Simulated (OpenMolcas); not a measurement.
## Single-point calculation of BBrCl2

BBrCl2, SMILES ClB(Cl)Br, computed with MP2/def2-TZVPP, RHF (OpenMolcas 26.06).

The geometry comes from this level: PBE0-D4/def2-TZVP.

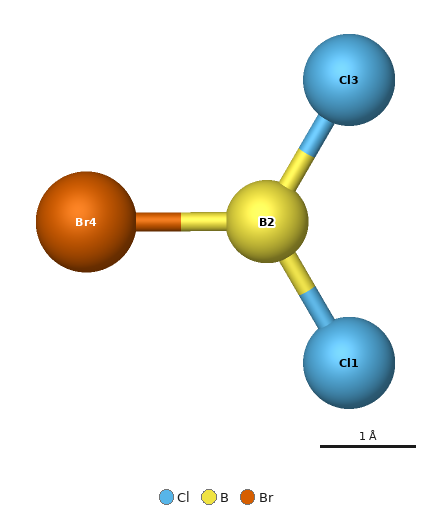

Figure 1. The structure as given in the input (ball-and-stick view, seen on its broad side; atoms are numbered from 1 in the order of the input).

## Input file
```
&GATEWAY
  BasLib = $CurrDir
  Coord
  4
  angstrom
  Cl       0.582100       0.666000       1.510800
  B        0.037200      -0.038100       0.022100
  Cl       0.444300      -1.679200      -0.365600
  Br      -1.008100       0.991100      -1.187600
  Basis = def2-TZVPP
  Group = NoSym

&SEWARD

&SCF
  PrOrbitals = 0

&MBPT2
  Frozen = 20
```

Machine: 1 thread of Arm Neoverse V1, 24 GiB of memory available, shared host.

Run as:
```bash
export MOLCAS_MEM=1860
pymolcas job.input > job.log
```

## Output
```
--- Start Module: gateway ---

                                              &GATEWAY

                       available to each process: 1.9 GB of memory, 1 thread

 Basis Set     1 Label: CL.DEF2-TZVPP
 Basis set is read from library:.
 basistype.tbl is not found

 Basis Set     2 Label: B.DEF2-TZVPP
 Basis set is read from library:.
 basistype.tbl is not found

 Basis Set     3 Label: CL.DEF2-TZVPP
 Basis set is read from library:.
 basistype.tbl is not found

 Basis Set     4 Label: BR.DEF2-TZVPP
 Basis set is read from library:.
 basistype.tbl is not found

++    Symmetry information:
      ---------------------

                    Character Table for C1

                             E
                    a        1  x, y, xy, Rz, z, xz, Ry, yz, Rx, I
--

++    Basis set information:
      ----------------------

      Basis set label: CL.DEF2-TZVPP.........

      Electronic valence basis set:
      ------------------
      Associated Effective Charge  17.000000 au
      Associated Actual Charge     17.000000 au
      Nuclear Model: Point charge

      Shell  nPrim  nBasis  Cartesian Spherical Contaminant
         s      14       5        X
         p       9       5        X
         d       3       3                 X
         f       1       1                 X

      Basis set label: B.DEF2-TZVPP.........

      Electronic valence basis set:
      ------------------
      Associated Effective Charge   5.000000 au
      Associated Actual Charge      5.000000 au
      Nuclear Model: Point charge

      Shell  nPrim  nBasis  Cartesian Spherical Contaminant
         s      11       5        X
         p       6       3        X
         d       2       2                 X
         f       1       1                 X

      Basis set label: CL.DEF2-TZVPP.........

      Electronic valence basis set:
      ------------------
      Associated Effective Charge  17.000000 au
      Associated Actual Charge     17.000000 au
      Nuclear Model: Point charge

      Shell  nPrim  nBasis  Cartesian Spherical Contaminant
         s      14       5        X
         p       9       5        X
         d       3       3                 X
         f       1       1                 X

      Basis set label: BR.DEF2-TZVPP.........

      Electronic valence basis set:
      ------------------
      Associated Effective Charge  35.000000 au
      Associated Actual Charge     35.000000 au
      Nuclear Model: Point charge

      Shell  nPrim  nBasis  Cartesian Spherical Contaminant
         s      17       6        X
         p      13       5        X
         d       8       4                 X
         f       1       1                 X
--

++    Molecular structure info:
      -------------------------

                    ************************************************
                    **** Cartesian Coordinates / bohr, angstrom ****
                    ************************************************

     Center  Label                x              y              z                     x              y              z
        1      CL1              1.100010       1.258558       2.854998              0.582100       0.666000       1.510800
        2      B2               0.070298      -0.071999       0.041763              0.037200      -0.038100       0.022100
        3      CL3              0.839605      -3.173228      -0.690884              0.444300      -1.679200      -0.365600
        4      BR4             -1.905033       1.872908      -2.244239             -1.008100       0.991100      -1.187600

                    ***************************************
                    *    InterNuclear Distances / bohr    *
                    ***************************************

               1 CL1           2 B2            3 CL3           4 BR4
    1 CL1      0.000000
    2 B2       3.277953        0.000000
    3 CL3      5.681709        3.278144        0.000000
    4 BR4      5.950624        3.593104        5.950583        0.000000

                    *******************************************
                    *    InterNuclear Distances / angstrom    *
                    *******************************************

               1 CL1           2 B2            3 CL3           4 BR4
    1 CL1      0.000000
    2 B2       1.734618        0.000000
    3 CL3      3.006631        1.734719        0.000000
    4 BR4      3.148935        1.901389        3.148913        0.000000
--

            Nuclear Potential Energy            351.40922904 au

--- Stop Module: gateway /rc=_RC_ALL_IS_WELL_ ---

--- Start Module: seward ---

                                              &SEWARD

                       available to each process: 1.9 GB of memory, 1 thread

               SEWARD will generate:
                  Multipole Moment integrals up to order  2
                  Kinetic Energy integrals
                  Nuclear Attraction integrals (point charge)
                  One-Electron Hamiltonian integrals
                  Velocity integrals
                  Orbital angular momentum around ( -0.5113   0.5008  -0.6316 )
                  Velocity quadrupole around ( -0.5113   0.5008  -0.6316 )
                  Two-Electron Repulsion integrals

                   Integrals are discarded if absolute value <: 1.00E-14
                   Integral cutoff threshold is set to       <: 1.00E-16

            Nuclear Potential Energy            351.40922904 au

      Basis set specifications :
      Symmetry species         a
      Basis functions          163

--- Stop Module: seward /rc=_RC_ALL_IS_WELL_ ---
--- Module seward spent 16 seconds ---

--- Start Module: scf ---

                                                &SCF

                       available to each process: 1.9 GB of memory, 1 thread

++    Input section:
      --------------

      Header of the integral files:

      Cartesian coordinates in angstrom:
      -----------------------------------------------------
      No.  Label        X            Y            Z
      -----------------------------------------------------
       1   CL1        0.58210000   0.66600000   1.51080000
       2   B2         0.03720000  -0.03810000   0.02210000
       3   CL3        0.44430000  -1.67920000  -0.36560000
       4   BR4       -1.00810000   0.99110000  -1.18760000
      -----------------------------------------------------
      Nuclear repulsion energy =  351.40922904
--

++    Orbital specifications:
      -----------------------

      Symmetry species               1
                                     a
      Frozen orbitals                0
      Occupied orbitals             37
      Secondary orbitals           126
      Deleted orbitals               0
      Total number of orbitals     163
      Number of basis functions    163
--

      Molecular charge                           0.000

++    Optimization specifications:
      ----------------------------

      SCF Algorithm: Conventional
      Minimized density differences are used
      Number of density matrices in core                 5
      Maximum number of NDDO SCF iterations            400
      Maximum number of HF SCF iterations              400
      Threshold for SCF energy change             1.00E-09
      Threshold for density matrix                1.00E-04
      Threshold for Fock matrix                   1.50E-04
      Threshold for linear dependence             1.00E-09
      Threshold at which DIIS is turned on        1.50E-01
      Maximum depth in the DIIS procedure                5
      Maximum depth in the BFGS Hessian update          30
      Threshold at which QNR/C2DIIS is turned on  7.50E-02
      Threshold for Norm(delta) (QNR/C2DIIS)      1.00E-03
      All orbitals punched on: SCFORB
--

      Input vectors read from INPORB
      Orbital file label: *Guess orbitals

++ Convergence information
                                   SCF        iterations: Energy and convergence statistics

Iter     Tot. SCF        One-elec.       Two-elec.     Energy      Max Dij or  Max Fij      DNorm      TNorm      AccCon     Time
         Energy          Energy          Energy        Change      Delta Norm                                                in Sec.

 The total and one-electron energies are shifted by a value of      3000. a.u.

   1  -515.888576177 -2584.628170623  1717.330365411   0.00E+00    2.82E-01*   1.68E+00*    1.25E+01   4.97E+02   None         2.
   2  -516.142014831 -2587.664659209  1720.113415342  -2.53E-01*   2.74E-01*   1.12E-01*    1.56E+00   4.99E+02   EDIIS        2.
   3  -516.198699281 -2586.661811209  1719.053882893  -5.67E-02*   6.57E-02*   4.23E-02*    6.89E-01   4.98E+02   EDIIS        2.
   4  -516.245329163 -2587.005591943  1719.351033745  -4.66E-02*   2.21E-02*   1.39E-02*    1.72E-01   4.98E+02   c2DIIS       2.
   5  -516.249217596 -2586.962675094  1719.304228462  -3.89E-03*   7.98E-03*   2.79E-03*    2.46E-02   4.98E+02   QNRc2DIIS    2.
   6  -516.249364872 -2586.947710167  1719.289116259  -1.47E-04*   7.61E-03*   1.67E-03*    6.53E-03   4.98E+02   QNRc2DIIS    2.
   7  -516.249403879 -2586.953247374  1719.294614459  -3.90E-05*   8.83E-04    3.71E-04*    2.64E-03   4.98E+02   QNRc2DIIS    2.
   8  -516.249406161 -2586.951327254  1719.292692058  -2.28E-06*   2.83E-04    5.50E-05     3.84E-04   4.98E+02   QNRc2DIIS    2.
   9  -516.249406272 -2586.950101124  1719.291465817  -1.11E-07*   2.63E-05    8.59E-06     1.76E-04   4.98E+02   QNRc2DIIS    2.
  10  -516.249406274 -2586.951291480  1719.292656170  -1.92E-09*   9.22E-06    2.72E-06     7.97E-05   4.98E+02   QNRc2DIIS    2.
  11  -516.249406274 -2586.951152471  1719.292517162  -1.86E-10    4.79E-06    6.87E-07     7.35E-05   4.98E+02   QNRc2DIIS    2.

       Convergence after  11 Iterations
--

 *****************************************************************************************************************************
 *                                             SCF/KS-DFT Program, Final results                                             *
 *                                                       Final Results                                                       *
 *****************************************************************************************************************************

::    Total SCF energy                              -3516.2494062739
      One-electron energy                           -5586.9511524713
      Two-electron energy                            1719.2925171615
      Nuclear repulsion energy                        351.4092290359
      Kinetic energy (interpolated)                  3516.2588973176
      Virial theorem                                    0.9999973008
      Total spin, S(S+1)                                0.0000000000
      Total spin, S                                     0.0000000000
      Max non-diagonal density matrix element           0.0000042905
      Max non-diagonal Fock matrix element              0.0000004314

      No orbitals printed

++    Molecular charges:
      ------------------

      Mulliken charges per centre
      ---------------------------

                CL1     B2      CL3     BR4
      Total   17.1029  4.7064 17.1030 35.0877

      N-E     -0.1029  0.2936 -0.1030 -0.0877

      Total electronic charge=   74.000000

      Total            charge=   -0.000000
--

++    Molecular properties:
      ---------------------

      Charge (e):
                      =   -0.0000
      Dipole Moment (debye):
      Origin of the operator (angstrom)=   -0.2706    0.2650   -0.3342
                   X=  5.3602E-02               Y= -5.2560E-02               Z=  6.2636E-02           Total=  9.7769E-02
      Quadrupole Moment (debye*angstrom):
      Origin of the operator (angstrom)=   -0.2706    0.2650   -0.3342
                  XX= -4.8612E+01              XY=  2.1150E-01              XZ= -3.3651E-01              YY= -4.9367E+01
                  YZ= -3.1593E-01              ZZ= -4.9186E+01
      In traceless form (debye*angstrom)
                  XX=  6.6461E-01              XY=  3.1724E-01              XZ= -5.0476E-01              YY= -4.6800E-01
                  YZ= -4.7390E-01              ZZ= -1.9660E-01
--

--- Stop Module: scf /rc=_RC_ALL_IS_WELL_ ---
--- Module scf spent 28 seconds ---

--- Start Module: mbpt2 ---

                                               &MBPT2

                       available to each process: 1.9 GB of memory, 1 thread

WARNING!
Default frozen orbitals as non valence orbitals is overwritten by user input.
Default values:  25

      Cartesian coordinates in angstrom:
      -----------------------------------------------------
      No.  Label        X            Y            Z
      -----------------------------------------------------
       1   CL1        0.58210000   0.66600000   1.51080000
       2   B2         0.03720000  -0.03810000   0.02210000
       3   CL3        0.44430000  -1.67920000  -0.36560000
       4   BR4       -1.00810000   0.99110000  -1.18760000
      -----------------------------------------------------
      Nuclear repulsion energy =  351.40922904

      Contents of RUNFILE file:
      -------------------------

      Symmetry species                           1
                                                 a
      Number of basis functions                163
      Frozen occupied orbitals                  20
      Active occupied orbitals                  17
      Active external orbitals                 126
      Deleted external orbitals                  0

      Reference numbers of frozen occupied orbitals according to the original input sequence
      symmetry species 1                        1  2  3  4  5  6  7  8  9 10 11 12 13 14 15 16 17 18 19 20

      Energies of the active occupied orbitals

      symmetry species 1                    -3.208754     -3.206823     -3.205316     -3.200532     -3.200442
                                            -1.169673     -1.121517     -1.042707     -0.697403     -0.605509
                                            -0.587825     -0.546335     -0.484586     -0.480354     -0.478612
                                            -0.444899     -0.430033

      Energies of the active external orbitals

      symmetry species 1                     0.071765      0.130998      0.173264      0.204590      0.208171
                                             0.212733      0.240749      0.257763      0.339159      0.357052
                                             0.373902      0.375399      0.399517      0.416218      0.433112
                                             0.435520      0.450425      0.497426      0.501217      0.533621
                                             0.564281      0.572751      0.593061      0.599956      0.641727
                                             0.708847      0.712909      0.733733      0.779386      0.786181
                                             0.804929      0.864157      0.902752      0.984611      1.002875
                                             1.007660      1.123337      1.123981      1.163816      1.215972
                                             1.238442      1.268648      1.357739      1.381758      1.488964
                                             1.575929      1.588176      1.600074      1.601902      1.781378
                                             1.789147      1.792214      1.862050      1.863094      1.884246
                                             1.887384      1.889427      1.926156      1.961155      1.981594
                                             1.992923      2.025730      2.028839      2.066098      2.084744
                                             2.092264      2.097669      2.125542      2.155054      2.157361
                                             2.160993      2.224403      2.224942      2.240883      2.316628
                                             2.363266      2.373622      2.384079      2.389116      2.420681
                                             2.452491      2.528801      2.565259      2.573694      2.576037
                                             2.589223      2.617337      2.693705      2.707977      2.851716
                                             2.856021      2.885432      2.907875      3.018464      3.073452
                                             3.202865      3.257940      3.292870      3.534615      3.614830
                                             3.654756      4.435355      4.445846      4.540153      4.618196
                                             4.723806      8.114163      8.630076      8.638249      8.655980
                                             8.661590      8.734432      8.738607      8.783094      8.812086
                                             8.830284      8.862965     11.482773     11.525022     11.532270
                                            11.636808     12.031571     12.035749     15.025912     25.914634
                                            25.951458

      ********************************************************************************************************
      *                                               Results                                                *
      ********************************************************************************************************

 Conventional algorithm used...

       SCF energy                           =    -3516.2494062739 a.u.
       Second-order correlation energy      =       -0.7485208989 a.u.

       Total energy                         =    -3516.9979271728 a.u.
       Reference weight ( Cref**2 )         =        0.79846

::    Total MBPT2 energy                            -3516.9979271728

       Zeroth-order energy (E0)             =    -1796.9568891124 a.u.

       Shanks-type energy S1(E)             =    -3516.9982531950 a.u.

       Data processing and timing information:

       Section                                              time(sec)
                                                          CPU  Elapsed

      Input data processing                              0.04      0.03
      Transformation of integrals                        2.74      3.14
      MBPT2 calculations (BJAI)                          0.01      0.01
      Total MBPT2 calculations                           2.79      3.18

--- Stop Module: mbpt2 /rc=_RC_ALL_IS_WELL_ ---
--- Module mbpt2 spent 3 seconds ---

.##################.
.# Happy landing! #.
.##################.

    Timing: Wall=48.90 User=37.90 System=10.98
```

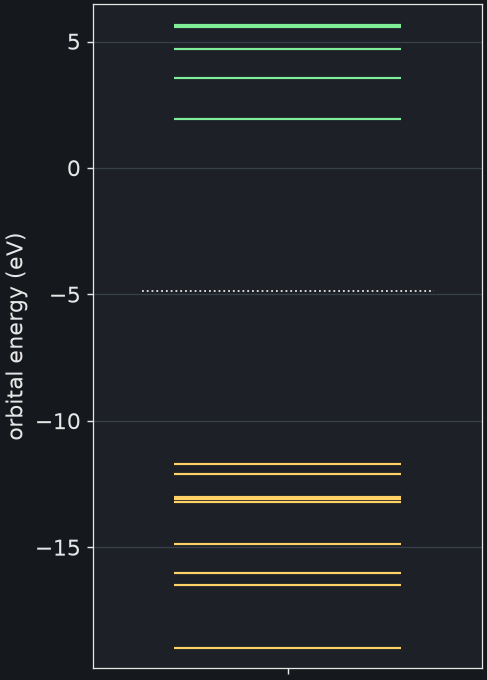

Figure 2. Orbital energies near the frontier (SCF reference); the dotted line parts filled from empty levels, and levels within 0.02 eV of each other stand side by side. Highest filled −11.70 eV, lowest empty 1.95 eV, 13.65 eV apart.

## Key numbers

```csv
quantity,value
outcome,converged
total energy,−3516.997927 hartree
SCF energy,−3516.249406 hartree
MP2 energy,−3516.997927 hartree
correlation energy,−0.748521 hartree
basis functions,163
HOMO of the SCF reference,−11.70 eV
LUMO of the SCF reference,1.95 eV
wall time,49 s
peak memory,1.4 GiB
```
